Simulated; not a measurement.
# Dielectric response of In2O3 (0001) films, part 2 of 5

Aim: the electronic and static ε of corundum In2O3 (0001) from films of several thicknesses in a field.

Plane-wave DFT, PBE, built-in PAW (the session's first sound run).

So far. Step 2 (Relaxing the slab, 15 atoms, units 3): The gap is 1.45 eV, with the valence edge 6.25 eV and the conduction edge 4.80 eV under the upper vacuum level.

### Step 3. Single point, 15 atoms, units 3, field 0.1 V/Å

A sawtooth potential applies the field, turning back in the middle of the vacuum. With the dipole correction the typed value is the field outside the slab. The induced dipole is small, so the SCF threshold is tight.

Contents of input.yaml:

```yaml
crystal:
  lattice:
    - [5.4900000019, 0.0, 0.0]
    - [-2.7450000009, 4.7544794684, 0.0]
    - [0.0, 0.0, 24.5681933333]
  atoms:
    - { symbol: In, position: [0.6666666667, 0.3333333333, 0.3935293608] }
    - { symbol: O, position: [0.2936240142, -0.0211973914, 0.3969096805] }
    - { symbol: O, position: [0.0211973914, 0.3148214055, 0.3969096805] }
    - { symbol: O, position: [0.6851785945, 0.7063759858, 0.3969096805] }
    - { symbol: In, position: [0.3333333333, 0.6666666667, 0.4385788526] }
    - { symbol: In, position: [0.0, 0.0, 0.4540208927] }
    - { symbol: O, position: [0.0204909973, 0.6666667838, 0.5000000367] }
    - { symbol: O, position: [0.3333332162, 0.3538242135, 0.5000000367] }
    - { symbol: O, position: [0.6461757865, 0.9795090027, 0.5000000367] }
    - { symbol: In, position: [0.6666666667, 0.3333333333, 0.5459790601] }
    - { symbol: In, position: [0.3333333333, 0.6666666667, 0.5614211309] }
    - { symbol: O, position: [0.9814880451, 0.3545307579, 0.6030903459] }
    - { symbol: O, position: [0.6454692421, 0.6269572872, 0.6030903459] }
    - { symbol: O, position: [0.3730427128, 0.0185119549, 0.6030903459] }
    - { symbol: In, position: [0.0, 0.0, 0.6064705135] }
kpoints:
  mp_grid: { grid: [6, 6, 1] }
hamiltonian:
  xc: pbe
scf:
  occupations: { method: fermi_dirac, width: 0.03 }
  convergence: { dr2_threshold: 1.0e-10 }
efield:
  axis: 3
  dipole_correction: true
  ramp_position: 0.937
  ramp_width: 0.126
  amplitude: 0.1
output:
  write_potential: true
  write_density: true
  volumetric_format: npy
```

Launch:

```
$ dft run input.yaml --threads 4 --pin off --max-ram 8192MiB --backend cpu --events-out ev --progress --plain --runs-dir out
```

Numbers of over 12 decimals in the logs are rounded to 6 here.

What it wrote:

```text
[...]
Crystal: 15 atoms, lattice volume = 641.281 Å³
Basis set: ecut = 420 eV, 12497 PW (Γ)
Bands: 81, of which v1, the nominal top of the filled ones, is band 66 counted from 1 (65 counted from 0)
Symmetry: 3 space group operations
k-points: 8 of 36 (time reversal used)
[...]
SCF iter   1: F=—  HF=-38707.913213 eV  |F-HF|=—  |Δ(HF+E_count)|=         —  Δρ=9.01e-2  dr2=5.94e1  ethr=3.10e-3  p=0.111 e·Å  D=3.12e-2 V/Å  ΔV_dip=-0.77 eV  dr2_dipole=1.36e-3  V_vac-E_F(+/−)=9.92/8.61 eV  ⟨swp⟩=7.0  Hψ=2654  notcnv=0  defer=27
[...]
SCF iter  15: F=-38691.105004 eV  HF=-38691.105004 eV  |F-HF|=5.09e-11  |Δ(HF+E_count)|=  8.73e-11  Δρ=4.20e-8  dr2=5.49e-12  ethr=1.00e-12  p=0.088 e·Å  D=2.48e-2 V/Å  ΔV_dip=-0.61 eV  dr2_dipole=3.86e-16  V_vac-E_F(+/−)=6.21/4.74 eV  ⟨swp⟩=2.8  Hψ=1215  notcnv=0
SCF 1 converged in 15 iterations: F = -38691.105004 eV  dr2 = 5.49e-12
[...]
SCF converged after 15 iterations
Free energy (F): -38691.105004 eV
[...]
Internal energy: -38691.105004 eV  (E = F + TS)
E sigma→0 (E₀):  -38691.105004 eV
Fermi energy:    -0.991325 eV
Dipole field:    D = 0.024776 V/Å  (p = 0.087805 e·Å, saw-weighted, corrected)
Work function:   not extracted (applied field tilts the vacuum); planar V_es + V_field profile in the machine report
[...]
--- Band table (eV; the first three rows and the last of 8) ---
  k-point 0: bands = [... 62 lower, -1.8673, -1.8673, -1.7266, -1.7266, -0.2851, 0.9521, 2.5803, 3.6868, ... 11 higher]
  k-point 1: bands = [... 62 lower, -2.0804, -2.0086, -1.8920, -1.8040, 0.2925, 1.2929, 2.7604, 3.7729, ... 11 higher]
  k-point 2: bands = [... 62 lower, -2.2129, -2.1342, -2.0206, -1.9564, 1.3298, 1.8778, 2.9809, 3.7196, ... 11 higher]
  k-point 7: bands = [... 62 lower, -2.1905, -2.0997, -1.9913, -1.9557, 2.1029, 2.2422, 3.3024, 3.3066, ... 11 higher]
```

Elapsed: 23 s, on 4 threads of Intel Xeon at 2.70GHz, shared host; peak memory 1.4 GiB; 82 s of CPU time.

Numbers from this step:

```
gap on the k-mesh       : 1.442 eV
dipole along the normal : 0.08780 e·Å
```

The dipole is 0.0878 e·Å, and the gap on the mesh 1.442 eV.

### Step 4. Single point, 15 atoms, units 3, field -0.1 V/Å

Edit input.yaml of step 3 so:

```diff
@@ -33,3 +33,3 @@
   ramp_width: 0.126
-  amplitude: 0.1
+  amplitude: -0.1
 output:
```

What it wrote:

```text
[...]
Crystal: 15 atoms, lattice volume = 641.281 Å³
Basis set: ecut = 420 eV, 12497 PW (Γ)
Bands: 81, of which v1, the nominal top of the filled ones, is band 66 counted from 1 (65 counted from 0)
Symmetry: 3 space group operations
k-points: 8 of 36 (time reversal used)
[...]
k-point 0: bands = [... 62 lower, -1.8673, -1.8673, -1.7266, -1.7266, -0.2851, 0.9521, 2.5803, 3.6869, ... 11 higher]
  k-point 1: bands = [... 62 lower, -2.0804, -2.0086, -1.8920, -1.8041, 0.2925, 1.2929, 2.7604, 3.7730, ... 11 higher]
  k-point 2: bands = [... 62 lower, -2.2129, -2.1342, -2.0206, -1.9564, 1.3298, 1.8778, 2.9809, 3.7196, ... 11 higher]
  k-point 7: bands = [... 62 lower, -2.1905, -2.0997, -1.9913, -1.9558, 2.1029, 2.2422, 3.3024, 3.3066, ... 11 higher]
[key lines of the parts left out:]
SCF converged after 15 iterations
Free energy (F): -38691.105005 eV
Fermi energy:    -0.991327 eV
Dipole field:    D = -0.024779 V/Å  (p = -0.087814 e·Å, saw-weighted, corrected)
```

The job ended after 28 s (4 threads; peak memory 1.4 GiB).

The dipole is -0.0878 e·Å, and the gap on the mesh 1.442 eV.

### Step 5. Response with the atoms held, 15 atoms, units 3

This step: plane-wave DFT, PBE, built-in PAW; response to a field along the normal, atoms held.

The two fields give this film's response with the atoms held: the electronic part.

This step gave:

```yaml
equivalent_conductor_thickness_p_eps_0ae: 6.087 Å
distance_between_the_outer_atoms: 5.232 Å
thickness: 7.255 Å
```

Local field over the applied field, running mean. From the potentials at -0.1 and 0.1 V/Å; running mean over 2.418 Å, taken twice. Table of local field over applied field by z:

```
z (Å)  local field over applied field
    5                           0.999
    6                           0.990
    7                           0.930
    8                           0.749
    9                           0.477
   10                           0.266
   11                           0.187
   12                           0.180
   13                           0.180
   14                           0.207
   15                           0.342
   16                           0.597
   17                           0.843
   18                           0.968
   19                           0.996
```

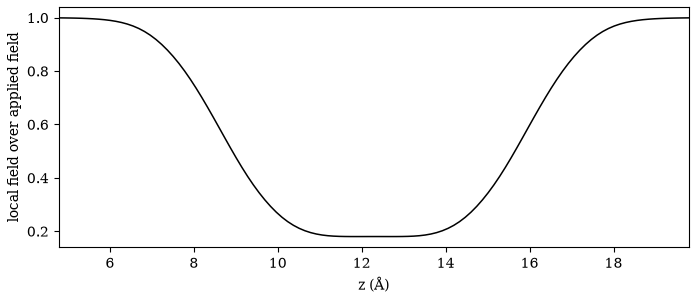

Local field over applied field, plotted against z.

The induced electron density oscillates, so the rows of the table below give means over windows of 1 Å about each position, cut where the curve ends. Its maxima inside the range that stand out by 2 % of the span (Å: e/Å³ per V/Å): 8.9: 0.00382, 10.0: 0.00114, 11.6: 0.00114, 12.4: 5.9e-4, 14.1: 0.00128, 15.0: -8.5e-5. Its minima: 9.6: 9.0e-5, 10.5: -0.00128, 12.1: -5.9e-4, 13.0: -0.00114, 14.6: -0.00114, 15.7: -0.00382.

Electrons, planar mean, per unit field. Table of induced electron density by z; means over each step:

| z (Å) | induced electron density (e/Å³ per V/Å) |
| --- | --- |
| 5 | 2.1e-6 |
| 6 | 2.0e-5 |
| 7 | 2.0e-4 |
| 8 | 0.00143 |
| 9 | 0.00289 |
| 10 | 1.0e-4 |
| 11 | -2.2e-4 |
| 12 | 3.0e-4 |
| 13 | -5.4e-4 |
| 14 | 6.8e-4 |
| 15 | -0.00123 |
| 16 | -0.00291 |
| 17 | -6.4e-4 |
| 18 | -7.5e-5 |
| 19 | -6.8e-6 |

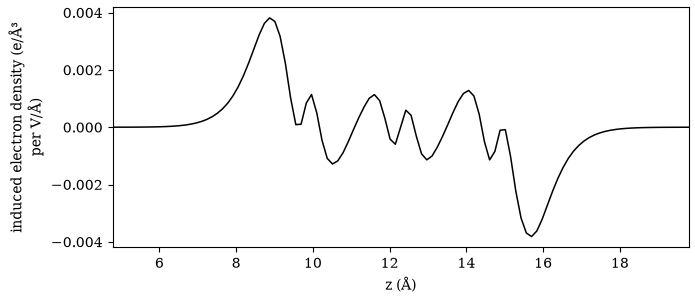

Induced electron density, plotted against z.

By hand: between -0.1 and 0.1 V/Å the dipole changes by 0.1756 e·Å, a slope of 0.8781 e·Å²/V. A perfect conductor of thickness t has p = ε₀AEt, so t = 180.95 × 0.8781 / 26.102 = 6.09 Å (e/ε₀ = 180.95 V·Å, A in Å²).

The induced dipole is that of a conductor 6.09 Å thick.

### Step 6. Field on, atoms free, 15 atoms, field 0.05 V/Å

This step: plane-wave DFT, PBE, built-in PAW.

Now the atoms may follow the field. A weak field makes forces of meV/Å to tens of meV/Å, so the force tolerance is set well below the usual one.

Edit input.yaml of step 4 so:

```diff
@@ -31,5 +31,8 @@
   dipole_correction: true
-  ramp_position: 0.937
-  ramp_width: 0.126
-  amplitude: -0.1
+  ramp_position: 0.97
+  ramp_width: 0.06
+  amplitude: 0.05
+relax:
+  f_tol: 0.0006
+  max_steps: 70
 output:
```

What it wrote:

```text
[...]
Crystal: 15 atoms, lattice volume = 641.281 Å³
Basis set: ecut = 420 eV, 12497 PW (Γ), exchange–correlation on 80×80×360 points (8 copies of the dense FFT grid, shifted against one another)
Bands: 81, of which v1, the nominal top of the filled ones, is band 66 counted from 1 (65 counted from 0)
Symmetry: 3 space group operations
k-points: 8 of 36 (time reversal used)
[...]
SCF iter   1: F=—  HF=-38707.909432 eV  |F-HF|=—  |Δ(HF+E_count)|=         —  Δρ=9.01e-2  dr2=5.94e1  ethr=3.10e-3  p=0.055 e·Å  D=1.56e-2 V/Å  ΔV_dip=-0.38 eV  dr2_dipole=3.41e-4  V_vac-E_F(+/−)=9.65/8.91 eV  ⟨swp⟩=7.0  Hψ=2696  notcnv=0  defer=21
[...]
SCF iter  15: F=-38691.101557 eV  HF=-38691.101557 eV  |F-HF|=5.09e-11  |Δ(HF+E_count)|=  5.09e-11  Δρ=3.35e-8  dr2=4.12e-12  ethr=1.00e-12  p=0.044 e·Å  D=1.24e-2 V/Å  ΔV_dip=-0.30 eV  dr2_dipole=4.05e-15  V_vac-E_F(+/−)=5.90/5.09 eV  ⟨swp⟩=6.8  Hψ=3030  notcnv=0
SCF 1 converged in 15 iterations: F = -38691.101557 eV  dr2 = 4.12e-12
[...]
relax step   1: F+E_penalty+E_count = -38691.10155672 eV  Δ(F+E_penalty+E_count) = +0.000e0 eV  max|allowed force component| = 3.218e-2 eV/Å  Δτ_max = 0.0000 Å  (15 SCF iters, accepted)
[...]
SCF iter   9: F=-38691.101927 eV  HF=-38691.101927 eV  |F-HF|=1.46e-11  |Δ(HF+E_count)|=  2.04e-10  Δρ=6.66e-8  dr2=2.71e-11  ethr=1.00e-12  p=0.057 e·Å  D=1.60e-2 V/Å  ΔV_dip=-0.39 eV  dr2_dipole=3.17e-15  V_vac-E_F(+/−)=5.86/5.13 eV  ⟨swp⟩=6.0  Hψ=3620  notcnv=0
SCF 2 converged in 9 iterations: F = -38691.101927 eV  dr2 = 2.71e-11
relax step   2: F+E_penalty+E_count = -38691.10192664 eV  Δ(F+E_penalty+E_count) = -3.699e-4 eV  max|allowed force component| = 9.764e-3 eV/Å  Δτ_max = 0.0068 Å  (9 SCF iters, accepted)
SCF iter   1: F=—  HF=-38691.101807 eV  |F-HF|=—  |Δ(HF+E_count)|=         —  Δρ=1.29e-4  dr2=6.93e-5  ethr=1.43e-6  p=0.057 e·Å  D=1.60e-2 V/Å  ΔV_dip=-0.39 eV  dr2_dipole=1.10e-5  V_vac-E_F(+/−)=5.86/5.13 eV  ⟨swp⟩=2.0  Hψ=1402  notcnv=0  defer=62
[...]
SCF iter   9: F=-38691.101986 eV  HF=-38691.101986 eV  |F-HF|=8.73e-11  |Δ(HF+E_count)|=  1.46e-11  Δρ=3.96e-8  dr2=9.18e-12  ethr=1.00e-12  p=0.060 e·Å  D=1.70e-2 V/Å  ΔV_dip=-0.42 eV  dr2_dipole=5.29e-14  V_vac-E_F(+/−)=5.85/5.14 eV  ⟨swp⟩=6.0  Hψ=3005  notcnv=0
SCF 3 converged in 9 iterations: F = -38691.101986 eV  dr2 = 9.18e-12
relax step   3: F+E_penalty+E_count = -38691.10198598 eV  Δ(F+E_penalty+E_count) = -5.933e-5 eV  max|allowed force component| = 1.170e-2 eV/Å  Δτ_max = 0.0031 Å  (9 SCF iters, accepted)
[...]
relax step   4: F+E_penalty+E_count = -38691.10201688 eV  Δ(F+E_penalty+E_count) = -3.090e-5 eV  max|allowed force component| = 8.853e-3 eV/Å  Δτ_max = 0.0029 Å  (8 SCF iters, accepted)
[...]
relax step   5: F+E_penalty+E_count = -38691.10202165 eV  Δ(F+E_penalty+E_count) = -4.775e-6 eV  max|allowed force component| = 3.775e-3 eV/Å  Δτ_max = 0.0007 Å  (8 SCF iters, accepted)
[...]
relax step   6: F+E_penalty+E_count = -38691.10200863 eV  Δ(F+E_penalty+E_count) = +1.303e-5 eV  max|allowed force component| = 9.744e-3 eV/Å  Δτ_max = 0.0017 Å  (8 SCF iters, rejected (line search))
[...]
relax step   7: F+E_penalty+E_count = -38691.10202333 eV  Δ(F+E_penalty+E_count) = -1.677e-6 eV  max|allowed force component| = 1.186e-3 eV/Å  Δτ_max = 0.0009 Å  (8 SCF iters, accepted)
[...]
relax step   8: F+E_penalty+E_count = -38691.10202401 eV  Δ(F+E_penalty+E_count) = -6.796e-7 eV  max|allowed force component| = 6.004e-4 eV/Å  Δτ_max = 0.0006 Å  (6 SCF iters, accepted)
SCF iter   1: F=—  HF=-38691.101988 eV  |F-HF|=—  |Δ(HF+E_count)|=         —  Δρ=3.89e-6  dr2=1.67e-7  ethr=5.75e-10  p=0.063 e·Å  D=1.77e-2 V/Å  ΔV_dip=-0.43 eV  dr2_dipole=2.40e-8  V_vac-E_F(+/−)=5.84/5.15 eV  ⟨swp⟩=3.0  Hψ=1790  notcnv=0  defer=61
[...]
SCF iter   6: F=-38691.102024 eV  HF=-38691.102024 eV  |F-HF|=4.37e-11  |Δ(HF+E_count)|=    0.00e0  Δρ=5.52e-8  dr2=1.87e-11  ethr=1.00e-12  p=0.063 e·Å  D=1.77e-2 V/Å  ΔV_dip=-0.43 eV  dr2_dipole=2.35e-13  V_vac-E_F(+/−)=5.84/5.15 eV  ⟨swp⟩=7.0  Hψ=3282  notcnv=0
SCF 9 converged in 6 iterations: F = -38691.102024 eV  dr2 = 1.87e-11
relax step   9: F+E_penalty+E_count = -38691.10202404 eV  Δ(F+E_penalty+E_count) = -3.379e-8 eV  max|allowed force component| = 2.692e-4 eV/Å  Δτ_max = 0.0001 Å  (6 SCF iters, accepted)
NSCF: frozen V_eff on 8 k-points
the band table was solved once a step of the walk had ended and its energy, with any forces and stress, was formed, with the checks that follow a solve (3904 applications of the Hamiltonian). They found nothing against the state; the energy, forces and stress were not computed again (output.eigenvalues in the input reference)
[...]
SCF converged after 6 iterations
Free energy (F): -38691.102024 eV
[...]
Internal energy: -38691.102024 eV  (E = F + TS)
E sigma→0 (E₀):  -38691.102024 eV
Fermi energy:    -0.994099 eV
Dipole field:    D = 0.017653 V/Å  (p = 0.062562 e·Å, saw-weighted, corrected)
Work function:   not extracted (applied field tilts the vacuum); planar V_es + V_field profile in the machine report
[...]
--- Forces (eV/Å), atoms counted from 1 ---
  atom   1  In     0.00000000     0.00000000     0.00001690
  atom   2  O      0.00004861    -0.00007303     0.00008197
  atom   3  O      0.00003894     0.00007862     0.00008197
  atom   4  O     -0.00008755    -0.00000558     0.00008197
  atom   5  In     0.00000000    -0.00000000     0.00021169
  atom   6  In    -0.00000000     0.00000000     0.00019928
  atom   7  O     -0.00005575     0.00007340    -0.00015510
  atom   8  O     -0.00003569    -0.00008498    -0.00015510
  atom   9  O      0.00009144     0.00001158    -0.00015510
  atom  10  In     0.00000000    -0.00000000    -0.00010476
  atom  11  In    -0.00000000     0.00000000    -0.00026913
  atom  12  O     -0.00010203    -0.00007346     0.00007229
  atom  13  O      0.00011463    -0.00005163     0.00007229
  atom  14  O     -0.00001260     0.00012509     0.00007229
  atom  15  In     0.00000000     0.00000000    -0.00005081
  max |Σ_I F_I| component: 6.64e-7 eV/Å
--- Band table (eV; the first three rows and the last of 8) ---
  k-point 0: bands = [... 62 lower, -1.8599, -1.8599, -1.7346, -1.7346, -0.2828, 0.9522, 2.5830, 3.7826, ... 11 higher]
  k-point 1: bands = [... 62 lower, -2.0776, -2.0130, -1.8837, -1.8141, 0.2954, 1.2927, 2.7634, 3.8217, ... 11 higher]
  k-point 2: bands = [... 62 lower, -2.2135, -2.1359, -2.0182, -1.9614, 1.3357, 1.8751, 2.9826, 3.7276, ... 11 higher]
  k-point 7: bands = [... 62 lower, -2.1957, -2.0997, -1.9756, -1.9709, 2.1448, 2.2017, 3.3081, 3.3148, ... 11 higher]
--- Relaxed structure (9 steps of the walk, 8 accepted, 0 SCFs on fresh bases) ---
  F+E_penalty+E_count = -38691.10202404 eV   max|allowed force component| = 2.692e-4 eV/Å
  atoms:
    - { symbol: In, position: [0.666667, 0.333333, 0.394043] }
    - { symbol: O, position: [0.293410, -0.021170, 0.396848] }
    - { symbol: O, position: [0.021170, 0.314580, 0.396848] }
    - { symbol: O, position: [0.685420, 0.706590, 0.396848] }
    - { symbol: In, position: [0.333333, 0.666667, 0.438429] }
    - { symbol: In, position: [-1.8091344299546604e-17, -1.8030056362153883e-17, 0.454053] }
    - { symbol: O, position: [0.020134, 0.666012, 0.499851] }
    - { symbol: O, position: [0.333988, 0.354122, 0.499851] }
    - { symbol: O, position: [0.645878, 0.979866, 0.499851] }
    - { symbol: In, position: [0.666667, 0.333333, 0.546030] }
    - { symbol: In, position: [0.333333, 0.666667, 0.561264] }
    - { symbol: O, position: [0.981747, 0.354552, 0.603029] }
    - { symbol: O, position: [0.645448, 0.627195, 0.603029] }
    - { symbol: O, position: [0.372805, 0.018253, 0.603029] }
[...]
```

Run time: 2 min. Hardware: 4 threads; peak memory 1.4 GiB; 7.2 min of CPU time.

Relaxation path:

```csv
step,energy less that of the first step (eV),largest force component (eV/Å)
1,0.0000,0.0322
2,-0.0004,0.0098
3,-0.0004,0.0117
4,-0.0005,0.0089
5,-0.0005,0.0038
6,-0.0005,0.0097
7,-0.0005,0.0012
8,-0.0005,0.0006
9,-0.0005,0.0003
```

Relaxation step 6 was tried and not accepted.

Forces are held to the 3 operations that the run works with; a distortion that breaks them can't arise in this run.

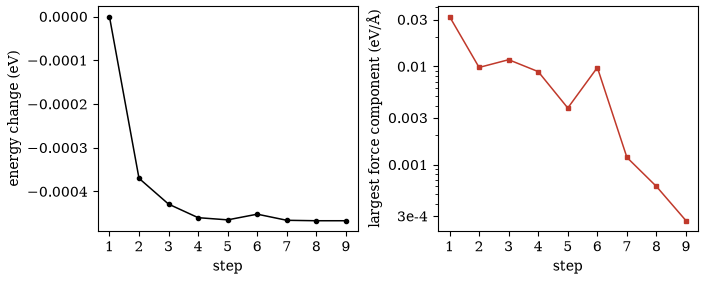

Energy and largest force along the relaxation.

The atoms that moved most (Å):

| atom | dx | dy | dz | length |
| --- | --- | --- | --- | --- |
| In15 | 0.000 | 0.000 | 0.013 | 0.013 |
| In1 | 0.000 | 0.000 | 0.013 | 0.013 |

Final coordinates:

```xyz
15
Lattice="5.4900 0.0000 0.0000 -2.7450 4.7545 0.0000 0.0000 0.0000 24.5682" Properties=species:S:1:pos:R:3
In    2.7450    1.5848    9.6809
O     1.6689   -0.1007    9.7498
O    -0.7473    1.4957    9.7498
O     1.8234    3.3595    9.7498
In    0.0000    3.1697   10.7714
In    0.0000    0.0000   11.1553
O    -1.7177    3.1665   12.2804
O     0.8615    1.6837   12.2804
O     0.8561    4.6588   12.2804
In    2.7450    1.5848   13.4150
In    0.0000    3.1697   13.7892
O     4.4165    1.6857   14.8153
O     1.8219    2.9820   14.8153
O     1.9966    0.0868   14.8153
In    0.0000    0.0000   14.9128
```

Numbers from this step:

```yaml
gap_on_the_k_mesh: 1.452 eV
dipole_along_the_normal: 0.06256 e·Å
```

The relaxation took 9 steps and lowered the energy by 4.7e-4 eV; the largest force on the free atoms ends at 2.7e-4 eV/Å.

The dipole is 0.0626 e·Å, and the gap on the mesh 1.452 eV.

### Step 7. Field on, atoms free, 15 atoms, field -0.05 V/Å

The opposite sign, again from the field-free geometry; the difference of the two cancels what relaxes without a field.

Edit input.yaml of step 6 so:

```diff
@@ -33,3 +33,3 @@
   ramp_width: 0.06
-  amplitude: 0.05
+  amplitude: -0.05
 relax:
```

What it wrote:

```text
[...]
Crystal: 15 atoms, lattice volume = 641.281 Å³
Basis set: ecut = 420 eV, 12497 PW (Γ), exchange–correlation on 80×80×360 points (8 copies of the dense FFT grid, shifted against one another)
Bands: 81, of which v1, the nominal top of the filled ones, is band 66 counted from 1 (65 counted from 0)
Symmetry: 3 space group operations
k-points: 8 of 36 (time reversal used)
[...]
- { symbol: O, position: [0.332679, 0.353467, 0.500149] }
    - { symbol: O, position: [0.646533, 0.979211, 0.500149] }
    - { symbol: In, position: [0.666667, 0.333333, 0.545947] }
    - { symbol: In, position: [0.333333, 0.666667, 0.561571] }
    - { symbol: O, position: [0.981247, 0.354504, 0.603152] }
    - { symbol: O, position: [0.645496, 0.626743, 0.603152] }
    - { symbol: O, position: [0.373257, 0.018753, 0.603152] }
[...]
[key lines of the parts left out:]
SCF converged after 6 iterations
Free energy (F): -38691.102024 eV
Fermi energy:    -0.994100 eV
Dipole field:    D = -0.017653 V/Å  (p = -0.062561 e·Å, saw-weighted, corrected)
```

The job ended after 2 min (4 threads; peak memory 1.4 GiB; 7 min of CPU time).

Step by step:

| step | energy less that of the first step (eV) | largest force component (eV/Å) |
| --- | --- | --- |
| 1 | 0.0000 | 0.0321 |
| 2 | -0.0004 | 0.0098 |
| 3 | -0.0004 | 0.0117 |
| 4 | -0.0005 | 0.0089 |
| 5 | -0.0005 | 0.0038 |
| 6 | -0.0005 | 0.0098 |
| 7 | -0.0005 | 0.0012 |
| 8 | -0.0005 | 0.0006 |
| 9 | -0.0005 | 0.0003 |

Relaxation step 6 was tried and not accepted.

The run keeps the 3 symmetry operations that it works with, so distortions that break them were not tested.

The atoms that moved most (Å):

```
atom     dx     dy      dz  length
 In1  0.000  0.000  -0.013   0.013
In15  0.000  0.000  -0.013   0.013
```

The relaxed structure:

```cif
data_structure
_symmetry_space_group_name_H-M 'P 1'
_symmetry_Int_Tables_number 1
_cell_length_a 5.4900
_cell_length_b 5.4900
_cell_length_c 24.5682
_cell_angle_alpha 90.000
_cell_angle_beta 90.000
_cell_angle_gamma 120.000
_cell_volume 641.28
loop_
_atom_site_label
_atom_site_type_symbol
_atom_site_fract_x
_atom_site_fract_y
_atom_site_fract_z
_atom_site_occupancy
In1 In 0.66667 0.33333 0.39300 1
O2 O 0.29386 0.97878 0.39697 1
O3 O 0.02122 0.31508 0.39697 1
O4 O 0.68492 0.70614 0.39697 1
In5 In 0.33333 0.66667 0.43874 1
In6 In 0.00000 0.00000 0.45397 1
O7 O 0.02079 0.66732 0.50015 1
O8 O 0.33268 0.35347 0.50015 1
O9 O 0.64653 0.97921 0.50015 1
In10 In 0.66667 0.33333 0.54595 1
In11 In 0.33333 0.66667 0.56157 1
O12 O 0.98125 0.35450 0.60315 1
O13 O 0.64550 0.62674 0.60315 1
O14 O 0.37326 0.01875 0.60315 1
In15 In 0.00000 0.00000 0.60596 1
```

The relaxation took 9 steps and lowered the energy by 4.7e-4 eV; the largest force on the free atoms ends at 2.5e-4 eV/Å.

The dipole is -0.0626 e·Å, and the gap on the mesh 1.452 eV.

(Part 2 of 5 ends here.)

[Logs are printed without paths, hosts, clocks, repeated set-up lines and the standing remarks that a program may print on its own settings, such as how far it seeks lower states.]

[Hosts, paths, dates, database ids (printed as entryN), source tags and the programs' standing remarks are cut or masked in the printed files.]

[Maps of the electrostatic potential energy from the program leave out the sawtooth potential of an applied field or a dipole correction, so their vacuum need not be flat; planar profiles and work functions include it.]
